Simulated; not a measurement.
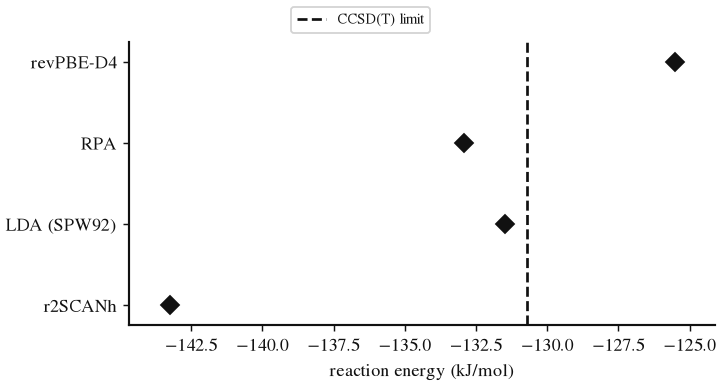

Electronic reaction energy of C₂H₇BClN (CC(Cl)BN) + HF (F) → BNH₃F (NBF) + C₂H₅Cl (CCCl) (SMILES in brackets) at several levels (functionals in def2-TZVPP unless a basis is named), isolated molecules at PBE0-D4 triple-zeta geometries, minima by their frequencies, no zero-point or thermal terms. The line is frozen-core CCSD(T) at the basis limit (MP2 extrapolated from triple and quadruple zeta, plus CCSD(T) less MP2 in a smaller set). RPA holds a correlation term that converges slowly with the basis, so part of the distance to the limit is basis error. No dispersion term is added to r2SCANh.

What do zero-point energy and temperature add?

Zero-point change 6.7 kJ/mol; at 298.15 K and 1 bar the CCSD(T) limit plus thermal terms gives an enthalpy of reaction of −127.4 and a free energy of −134.1 kJ/mol (harmonic PBE0-D4 modes, ideal gas).

Which level comes closest to the line (CCSD(T) limit), and which misses most?

Closest LDA (SPW92) (−131.5 kJ/mol), against −130.7 kJ/mol; farthest r2SCANh (−143.3 kJ/mol).

Caveats: one conformer of each flexible molecule.
